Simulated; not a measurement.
**SiC/AlN/ZrN: a contact from a semiconductor to a metal**

Aim: where the metal's Fermi level sits in the semiconductor's gap in SiC/AlN/ZrN, and what the stack passes. The semiconductor is SiC zinc blende(111), undoped, with its far face capped by hydrogen, and the metal is ZrN rock salt(111), with AlN wurtzite(0001) between them (whole bilayers). After relaxation the nearest pair at the metal is Zr–Al at 3.04 Å, at a slant. The common net has a side of 3.114 Å, which strains the semiconductor by +0.5 %, the layer between by -0.5 % and the metal by -4.3 %, against typed lattice constants near PBE's. The first steps treat the bulk crystals alone.

Method: PBE DFT, plane waves, PAW files, in the first sound run; inputs show where later runs differ.

## (1) Set-up

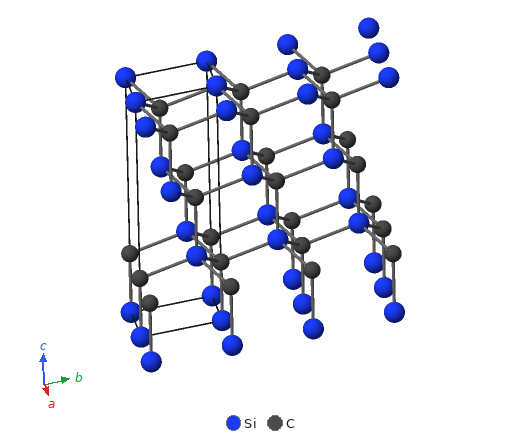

Start, viewed slightly off an axis; silicon blue, carbon dark grey. 2×3×1 cells are drawn. Bonds to atoms that aren't drawn are left out. Some periodic images of atoms are drawn too.

## (2) Layer spacing of the electrode, electrode SiC zinc blende(111)

The electrode is held to the junction's net and relaxed along the normal; its spacing is used for the ideal lead layers.

File input.yaml:

```yaml
crystal:
  lattice:
    - [3.114, 0.0, 0.0]
    - [-1.557, 2.6968031074, 0.0]
    - [0.0, 0.0, 7.5574525718]
  atoms:
    - { symbol: Si, position: [0.0, 0.0, 0.0] }
    - { symbol: C, position: [0.0, 0.0, 0.25] }
    - { symbol: Si, position: [0.3333333333, 0.6666666667, 0.3333333333] }
    - { symbol: C, position: [0.3333333333, 0.6666666667, 0.5833333333] }
    - { symbol: Si, position: [0.6666666667, 0.3333333333, 0.6666666667] }
    - { symbol: C, position: [0.6666666667, 0.3333333333, 0.9166666667] }
kpoints:
  mp_grid: { grid: [12, 12, 4] }
scf:
  occupations: { method: fermi_dirac, width: 0.1 }
  max_iter: 150
hamiltonian:
  xc: pbe
relax:
  f_tol: 0.01
  max_steps: 40
  cell: { fix: [a, b, angles] }
```

On the command line:

```sh
$ dft run input.yaml --threads 4 --pin off --max-ram 16384MiB --backend cpu --events-out ev --progress --plain --runs-dir out
```

Numbers of over 12 decimals in the logs are rounded to 6 here.

The log of the run:

```text
Engine: dft, aarch64-unknown-linux-gnu
Pseudopotentials: kind: paw
Pseudopotential: Si, paw, valence charge 4, recommended cutoff 420 eV (normal), Si.paw
Pseudopotential: C, paw, valence charge 4, recommended cutoff 420 eV (normal), C.paw
Functional definition: PBE
  parameter kappa = 0.804
  parameter beta = 0.066725
  exchange = pbe_x(kappa = kappa, mu = beta*pi^2/3)
  correlation = pbe_c(beta = beta)
Crystal: 6 atoms, lattice volume = 63.466 Å³
Basis set: ecut = 420 eV, 1249 PW (Γ), exchange–correlation on 48×48×108 points (8 copies of the dense FFT grid, shifted against one another)
Bands: 18, of which v1, the nominal top of the filled ones, is band 12 counted from 1 (11 counted from 0)
Symmetry: 18 space group operations
Space group: R3m (ITA 160), of the structure as read, at distance tolerance 4.0e-5 Å
k-points: 69 of 576 (time reversal used)
Non-local potential: Si, projectors of the file, l = 0: 2, l = 1: 2, l = 2: 2
Non-local potential: C, projectors of the file, l = 0: 2, l = 1: 2, l = 2: 1
PAW form: soft (Blöchl's): semilocal exchange-correlation on the pseudo side does not see the compensation charge
PAW one-centre angular grid: Si, 110 points (default); XC on 64 Gauss nodes
PAW one-centre angular grid: C, 110 points (default); XC on 64 Gauss nodes
Initial density: superposition of atomic densities (neutral atoms: chi_scale 0, normalization atom), corrected by the library's trained network
Initial wavefunctions: pseudopotential atomic-orbital guess
Functional: x = pbe(κ = 0.804, μ = 0.219515), c = pbe(β = 0.066725)
SCF iter   1: F=—  HF=-2661.472627 eV  |F-HF|=—  |Δ(HF+E_count)|=         —  Δρ=2.44e-3  dr2=4.09e-3  ethr=1.77e-3  ⟨swp⟩=5.8  Hψ=7160  notcnv=0
preconditioner: auto → none  [insulator: Δε(μ)=1.319 eV  Ē_g=11.801 eV  σ=0.100 eV  W_gap=1.00  n_scr=4 (ndim 8)  ℏωp=22.8 eV  f_vac=0.000  D(μ)=0.00/eV (n_scr^D=0)  ε∞_Penn≈4.7]
SCF iter   2: F=—  HF=-2661.472541 eV  |F-HF|=—  |Δ(HF+E_count)|=   8.67e-5  Δρ=5.57e-4  dr2=6.20e-5  ethr=1.70e-5  ⟨swp⟩=2.3  Hψ=2600  notcnv=0
SCF iter   3: F=—  HF=-2661.472697 eV  |F-HF|=—  |Δ(HF+E_count)|=   1.57e-4  Δρ=2.59e-4  dr2=1.27e-5  ethr=2.58e-7  ⟨swp⟩=2.8  Hψ=2005  notcnv=0
iter 4 did not close the SCF: its close was put off for the readings that it lacked (scf_convergence_deferred on its scf_iter line)
SCF iter   4: F=-2661.472744 eV  HF=-2661.472744 eV  |F-HF|=1.97e-7  |Δ(HF+E_count)|=   4.65e-5  Δρ=1.38e-5  dr2=5.33e-8  ethr=5.29e-8  ⟨swp⟩=2.0  Hψ=1946  notcnv=0
iter 5 did not close the SCF: its close was put off for the readings that it lacked (scf_convergence_deferred on its scf_iter line)
SCF iter   5: F=-2661.472744 eV  HF=-2661.472744 eV  |F-HF|=8.78e-10  |Δ(HF+E_count)|=   2.24e-7  Δρ=1.49e-6  dr2=8.92e-10  ethr=2.22e-10  ⟨swp⟩=2.0  Hψ=1976  notcnv=0
SCF iter   6: F=-2661.472744 eV  HF=-2661.472744 eV  |F-HF|=2.36e-11  |Δ(HF+E_count)|=   1.03e-9  Δρ=2.15e-7  dr2=1.81e-11  ethr=3.72e-12  ⟨swp⟩=1.5  Hψ=3481  notcnv=0
SCF 1 converged in 6 iterations: F = -2661.472744 eV  dr2 = 1.81e-11
  greatest PAW one-centre occupation: 0.643 electrons in one spin orbital (limit 2), on the C atom at site 5 (counted from 0), in its partial waves of l = 0
relax step   1: F+E_penalty+E_count = -2661.47274410 eV  Δ(F+E_penalty+E_count) = +0.000e0 eV  max|allowed force component| = 8.111e-2 eV/Å  Δτ_max = 0.0000 Å  P = -1.490 GPa  Ω = 63.466 Å³  fix = [a, b, alpha, beta, gamma]  reactions: a -3.092, b -3.092 GPa  (6 SCF iters, dr2 threshold 1.00e-7 eV, accepted)
Crystal: 6 atoms, lattice volume = 63.581 Å³
Initial density: handed on by an earlier stage of this run
Initial wavefunctions: those handed on with the density
iter 1 solved again at ethr=7.98e-7 eV; its pass at ethr=3.10e-3 eV (dr2=1.91e-4 eV) is discarded
SCF iter   1: F=—  HF=-2661.473428 eV  |F-HF|=—  |Δ(HF+E_count)|=         —  Δρ=5.42e-4  dr2=2.06e-4  ethr=7.98e-7  ⟨swp⟩=2.8  Hψ=6958  notcnv=0
preconditioner: auto → none  [insulator: Δε(μ)=1.346 eV  Ē_g=11.795 eV  σ=0.100 eV  W_gap=1.00  n_scr=4 (ndim 8)  ℏωp=22.8 eV  f_vac=0.000  D(μ)=0.00/eV (n_scr^D=0)  ε∞_Penn≈4.7]
SCF iter   2: F=—  HF=-2661.473380 eV  |F-HF|=—  |Δ(HF+E_count)|=   4.77e-5  Δρ=1.33e-4  dr2=8.59e-6  ethr=7.98e-7  ⟨swp⟩=2.0  Hψ=1884  notcnv=0
iter 3 did not close the SCF: its close was put off for the readings that it lacked (scf_convergence_deferred on its scf_iter line)
SCF iter   3: F=-2661.473378 eV  HF=-2661.473378 eV  |F-HF|=1.40e-9  |Δ(HF+E_count)|=   2.22e-6  Δρ=3.66e-5  dr2=4.41e-7  ethr=3.58e-8  ⟨swp⟩=2.5  Hψ=2113  notcnv=0
iter 4 did not close the SCF: its close was put off for the readings that it lacked (scf_convergence_deferred on its scf_iter line)
SCF iter   4: F=-2661.473378 eV  HF=-2661.473378 eV  |F-HF|=7.88e-9  |Δ(HF+E_count)|=   3.23e-8  Δρ=6.13e-6  dr2=9.57e-9  ethr=1.84e-9  ⟨swp⟩=2.0  Hψ=2070  notcnv=0
iter 5 did not close the SCF: its close was put off for the readings that it lacked (scf_convergence_deferred on its scf_iter line)
SCF iter   5: F=-2661.473378 eV  HF=-2661.473378 eV  |F-HF|=2.07e-10  |Δ(HF+E_count)|=   8.50e-9  Δρ=7.47e-7  dr2=1.90e-10  ethr=3.99e-11  ⟨swp⟩=2.8  Hψ=2187  notcnv=0
SCF iter   6: F=-2661.473378 eV  HF=-2661.473378 eV  |F-HF|=5.00e-12  |Δ(HF+E_count)|=  2.42e-10  Δρ=1.19e-7  dr2=3.99e-12  ethr=1.00e-12  ⟨swp⟩=1.0  Hψ=3563  notcnv=0
SCF 2 converged in 6 iterations: F = -2661.473378 eV  dr2 = 3.99e-12
  greatest PAW one-centre occupation: 0.642 electrons in one spin orbital (limit 2), on the C atom at site 5 (counted from 0), in its partial waves of l = 0
relax step   2: F+E_penalty+E_count = -2661.47337789 eV  Δ(F+E_penalty+E_count) = -6.338e-4 eV  max|allowed force component| = 6.570e-2 eV/Å  Δτ_max = 0.0001 Å  P = -1.877 GPa  Ω = 63.581 Å³  energy of the carried Pulay correction = -2.028e-4 eV  fix = [a, b, alpha, beta, gamma]  reactions: a -3.158, b -3.158 GPa  (6 SCF iters, dr2 threshold 6.00e-7 eV, accepted)
Crystal: 6 atoms, lattice volume = 63.641 Å³
iter 1 solved again at ethr=4.27e-7 eV; its pass at ethr=3.10e-3 eV (dr2=1.03e-4 eV) is discarded
SCF iter   1: F=—  HF=-2661.473674 eV  |F-HF|=—  |Δ(HF+E_count)|=         —  Δρ=4.32e-4  dr2=1.16e-4  ethr=4.27e-7  ⟨swp⟩=2.8  Hψ=6821  notcnv=0
preconditioner: auto → none  [insulator: Δε(μ)=1.343 eV  Ē_g=11.789 eV  σ=0.100 eV  W_gap=1.00  n_scr=4 (ndim 8)  ℏωp=22.8 eV  f_vac=0.000  D(μ)=0.00/eV (n_scr^D=0)  ε∞_Penn≈4.7]
SCF iter   2: F=—  HF=-2661.473655 eV  |F-HF|=—  |Δ(HF+E_count)|=   1.88e-5  Δρ=1.19e-4  dr2=6.32e-6  ethr=4.27e-7  ⟨swp⟩=2.4  Hψ=1943  notcnv=0
iter 3 did not close the SCF: its close was put off for the readings that it lacked (scf_convergence_deferred on its scf_iter line)
SCF iter   3: F=-2661.473653 eV  HF=-2661.473653 eV  |F-HF|=8.95e-9  |Δ(HF+E_count)|=   2.05e-6  Δρ=2.68e-5  dr2=2.13e-7  ethr=2.64e-8  ⟨swp⟩=2.6  Hψ=2022  notcnv=0
iter 4 did not close the SCF: its close was put off for the readings that it lacked (scf_convergence_deferred on its scf_iter line)
SCF iter   4: F=-2661.473653 eV  HF=-2661.473653 eV  |F-HF|=1.13e-9  |Δ(HF+E_count)|=   5.75e-9  Δρ=5.27e-6  dr2=8.39e-9  ethr=8.88e-10  ⟨swp⟩=2.1  Hψ=2053  notcnv=0
iter 5 did not close the SCF: its close was put off for the readings that it lacked (scf_convergence_deferred on its scf_iter line)
SCF iter   5: F=-2661.473653 eV  HF=-2661.473653 eV  |F-HF|=8.59e-11  |Δ(HF+E_count)|=   2.02e-9  Δρ=5.14e-7  dr2=8.65e-11  ethr=3.49e-11  ⟨swp⟩=2.2  Hψ=2081  notcnv=0
SCF iter   6: F=-2661.473653 eV  HF=-2661.473653 eV  |F-HF|=3.18e-12  |Δ(HF+E_count)|=  9.64e-11  Δρ=9.12e-8  dr2=2.14e-12  ethr=1.00e-12  ⟨swp⟩=1.0  Hψ=3529  notcnv=0
SCF 3 converged in 6 iterations: F = -2661.473653 eV  dr2 = 2.14e-12
relax step   3: F+E_penalty+E_count = -2661.47365343 eV  Δ(F+E_penalty+E_count) = -2.755e-4 eV  max|allowed force component| = 2.144e-2 eV/Å  Δτ_max = 0.0010 Å  P = -2.082 GPa  Ω = 63.641 Å³  energy of the carried Pulay correction = -3.082e-4 eV  fix = [a, b, alpha, beta, gamma]  reactions: a -3.133, b -3.133 GPa  (6 SCF iters, dr2 threshold 6.00e-7 eV, accepted)
[...]
relax step   4: F+E_penalty+E_count = -2661.47369797 eV  Δ(F+E_penalty+E_count) = -4.454e-5 eV  max|allowed force component| = 1.603e-3 eV/Å  Δτ_max = 0.0005 Å  P = -2.072 GPa  Ω = 63.637 Å³  energy of the carried Pulay correction = -3.017e-4 eV  fix = [a, b, alpha, beta, gamma]  reactions: a -3.098, b -3.098 GPa  (6 SCF iters, dr2 threshold 2.87e-8 eV, accepted)
Initial wavefunctions: pseudopotential atomic-orbital guess (no wavefunctions were taken with the density)
iter 1 solved again at ethr=7.72e-8 eV; its pass at ethr=3.10e-3 eV (dr2=1.85e-5 eV) is discarded
SCF iter   1: F=—  HF=-2661.473994 eV  |F-HF|=—  |Δ(HF+E_count)|=         —  Δρ=1.52e-5  dr2=2.58e-8  ethr=7.72e-8  ⟨swp⟩=3.0  Hψ=10489  notcnv=0
preconditioner: auto → none  [insulator: Δε(μ)=1.342 eV  Ē_g=11.790 eV  σ=0.100 eV  W_gap=1.00  n_scr=4 (ndim 8)  ℏωp=22.8 eV  f_vac=0.000  D(μ)=0.00/eV (n_scr^D=0)  ε∞_Penn≈4.7]
SCF iter   2: F=—  HF=-2661.474020 eV  |F-HF|=—  |Δ(HF+E_count)|=   2.63e-5  Δρ=7.38e-6  dr2=5.39e-9  ethr=1.07e-10  ⟨swp⟩=2.7  Hψ=2395  notcnv=0
SCF iter   3: F=—  HF=-2661.474020 eV  |F-HF|=—  |Δ(HF+E_count)|=   1.20e-8  Δρ=3.41e-6  dr2=9.78e-10  ethr=2.25e-11  ⟨swp⟩=2.0  Hψ=2037  notcnv=0
iter 4 did not close the SCF: its close was put off for the readings that it lacked (scf_convergence_deferred on its scf_iter line)
SCF iter   4: F=-2661.474020 eV  HF=-2661.474020 eV  |F-HF|=8.46e-11  |Δ(HF+E_count)|=   3.47e-9  Δρ=5.15e-7  dr2=2.04e-11  ethr=4.07e-12  ⟨swp⟩=2.5  Hψ=2035  notcnv=0
iter 5 did not close the SCF: its close was put off for the readings that it lacked (scf_convergence_deferred on its scf_iter line)
SCF iter   5: F=-2661.474020 eV  HF=-2661.474020 eV  |F-HF|=4.55e-13  |Δ(HF+E_count)|=  8.78e-11  Δρ=7.82e-8  dr2=1.40e-12  ethr=1.00e-12  ⟨swp⟩=1.0  Hψ=1242  notcnv=0
iter 6 did not close the SCF: its close was put off for the readings that it lacked (scf_convergence_deferred on its scf_iter line)
SCF iter   6: F=-2661.474020 eV  HF=-2661.474020 eV  |F-HF|=1.82e-12  |Δ(HF+E_count)|=  1.36e-12  Δρ=2.93e-8  dr2=2.49e-13  ethr=1.00e-12  ⟨swp⟩=1.0  Hψ=1242  notcnv=0
iter 7 did not close the SCF: its close was put off for the readings that it lacked (scf_convergence_deferred on its scf_iter line)
SCF iter   7: F=-2661.474020 eV  HF=-2661.474020 eV  |F-HF|=4.55e-13  |Δ(HF+E_count)|=  9.09e-13  Δρ=6.45e-9  dr2=1.26e-14  ethr=1.00e-12  ⟨swp⟩=1.0  Hψ=1242  notcnv=0
SCF iter   8: F=-2661.474020 eV  HF=-2661.474020 eV  |F-HF|=1.82e-12  |Δ(HF+E_count)|=  1.82e-12  Δρ=1.08e-9  dr2=3.07e-16  ethr=1.00e-12  ⟨swp⟩=1.1  Hψ=2769  notcnv=0
SCF 5 converged in 8 iterations: F = -2661.474020 eV  dr2 = 3.07e-16
relax step   5: F+E_penalty+E_count = -2661.47402017 eV  Δ(F+E_penalty+E_count) = -3.222e-4 eV  max|allowed force component| = 1.612e-3 eV/Å  Δτ_max = 0.0000 Å  P = -2.064 GPa  Ω = 63.637 Å³  fix = [a, b, alpha, beta, gamma]  reactions: a -3.093, b -3.093 GPa  stress off target by 5.15e-3 GPa on what of the cell is left free  SCF on the basis re-selected at this cell (its energy is not comparable with the rows above)  (8 SCF iters)
basis re-selected at this cell: Δ(F+E_penalty+E_count) = -3.222e-4 eV, ΔP = +0.008 GPa vs the last step (what re-selecting the basis moved, of the pressure what is left beyond the Pulay correction that the steps carried, after the strain that the cell walked since its last selection, with what the two solves' SCF thresholds leave and, on support functions, any second-order correction that the steps lacked; it is no m [...]
SCF converged after 8 iterations
Free energy (F): -2661.474020 eV
Harris-Foulkes:  -2661.474020 eV  (|F-HF|=1.82e-12)
Internal energy: -2661.473967 eV  (E = F + TS)
E sigma→0 (E₀):  -2661.473993 eV
Entropy (-TS):   -0.000053 eV (-0.009 meV/atom)
Fermi energy:    9.954075 eV
--- Per-component energies (eV) ---
  E_band       = 80.183205
  E_kinetic    = 403.164619
  E_local      = -317.768340  (includes V_loc(G=0)·N_el)
  E_nonlocal   = 154.636015
  E_hartree    = 96.906687
  E_xc         = -315.184671
  E_vxc        = -326.383681  (∫ρ·V_xc dr)
  E_paw        = -1835.924869  (= ΣΔE_a)
  E_vpaw       = -27.278816  (= ΣTr[D̂ρ^β])
  E_aug_tail   = 0.000035  (compensation charges beyond the density's cutoff)
  E_ewald      = -847.303443
  E_smearing   = -0.000053  (= −TS)
  E_closure    = 0.000000  (closes the sum)
  Σ components = -2661.474020   (vs F -2661.474020, Δ=0.00e0)
--- Forces (eV/Å), atoms counted from 1 ---
  atom   1  Si    -0.00000000     0.00000000    -0.00161184
  atom   2  C     -0.00000000    -0.00000000     0.00161188
  atom   3  Si    -0.00000000     0.00000000    -0.00161184
  atom   4  C     -0.00000000    -0.00000000     0.00161188
  atom   5  Si    -0.00000000     0.00000000    -0.00161184
  atom   6  C     -0.00000000    -0.00000000     0.00161188
  max |Σ_I F_I| component: 1.04e-7 eV/Å
--- Stress (GPa, compression-positive) ---
       -3.093320      -0.000000       0.000000
       -0.000000      -3.093320       0.000000
        0.000000       0.000000      -0.005147
  P = ⅓ Tr σ = -2.0639 GPa (-20.639 kbar)
--- Relaxed structure (4 steps of the walk, 4 accepted, 1 SCFs on fresh bases) ---
  F+E_penalty+E_count = -2661.47402017 eV   max|allowed force component| = 1.612e-3 eV/Å   (the final SCF, on the basis selected at the relaxed cell)
  cell:  # Å, volume = 63.6375 Å³
    - [3.114000, 0, 0]
    - [-1.557000, 2.696803, 0]
    - [0, 0, 7.577832]
  atoms:
    - { symbol: Si, position: [0, 0, -0.000192057] }
    - { symbol: C, position: [0, 0, 0.250192] }
    - { symbol: Si, position: [0.333333, 0.666667, 0.333141] }
    - { symbol: C, position: [0.333333, 0.666667, 0.583525] }
    - { symbol: Si, position: [0.666667, 0.333333, 0.666475] }
    - { symbol: C, position: [0.666667, 0.333333, 0.916859] }
```

Run time: 8.5 s. Hardware: 4 threads of Arm Neoverse V2, shared host; peak memory 0.43 GiB; 30 s of CPU time.

The steps of the relaxation:

```
step  energy less that of the first step (eV)  largest force component (eV/Å)  pressure (GPa)  volume (Å³)
   1                                   0.0000                          0.0811           -1.49        63.47
   2                                  -0.0006                          0.0657           -1.88        63.58
   3                                  -0.0009                          0.0214           -2.08        63.64
   4                                  -0.0010                          0.0016           -2.07        63.64
  5*                                  -0.0013                          0.0016           -2.06        63.64
```

Relaxation steps marked * repeat the geometry before them on a plane-wave basis chosen anew for their cell, so energy and pressure can jump there.

Forces are held to the 18 operations that the run works with; a distortion that breaks them can't arise in this run.

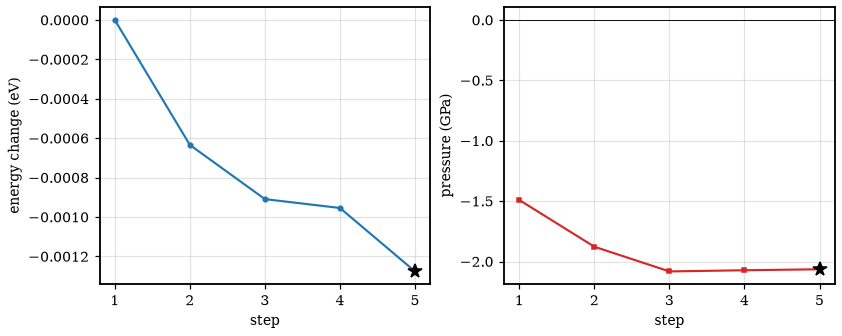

Energy and pressure along the relaxation. Stars mark steps on a basis chosen anew.

```
conventional cell, symmetrised  before  after  change
                         a (Å)   3.114  3.114  +0.0 %
                         b (Å)   3.114  3.114  +0.0 %
                         c (Å)   7.557  7.578  +0.3 %
              volume (Å³/atom)   10.58  10.61  +0.3 %
```

Final coordinates:

```cif
data_structure
_symmetry_space_group_name_H-M 'P 1'
_symmetry_Int_Tables_number 1
_cell_length_a 3.1140
_cell_length_b 3.1140
_cell_length_c 7.5778
_cell_angle_alpha 90.000
_cell_angle_beta 90.000
_cell_angle_gamma 120.000
_cell_volume 63.64
loop_
_atom_site_label
_atom_site_type_symbol
_atom_site_fract_x
_atom_site_fract_y
_atom_site_fract_z
_atom_site_occupancy
Si1 Si 0.00000 0.00000 0.99981 1
C2 C 0.00000 0.00000 0.25019 1
Si3 Si 0.33333 0.66667 0.33314 1
C4 C 0.33333 0.66667 0.58353 1
Si5 Si 0.66667 0.33333 0.66647 1
C6 C 0.66667 0.33333 0.91686 1
```

This step gave:

| Item | Value |
| --- | --- |
| free energy | -2661.4740 eV |
| Fermi energy | 9.954 eV |
| pressure | -2.064 GPa |

The relaxation ends with a largest force component of 0.0016 eV/Å.

[end of part 1 of 6]

[Logs are printed without paths, hosts, clocks, repeated set-up lines and the standing remarks that a program may print on its own settings, such as how far it seeks lower states.]

[Hosts, paths, dates, database ids (printed as entryN), source tags and the programs' standing remarks are cut or masked in the printed files.]
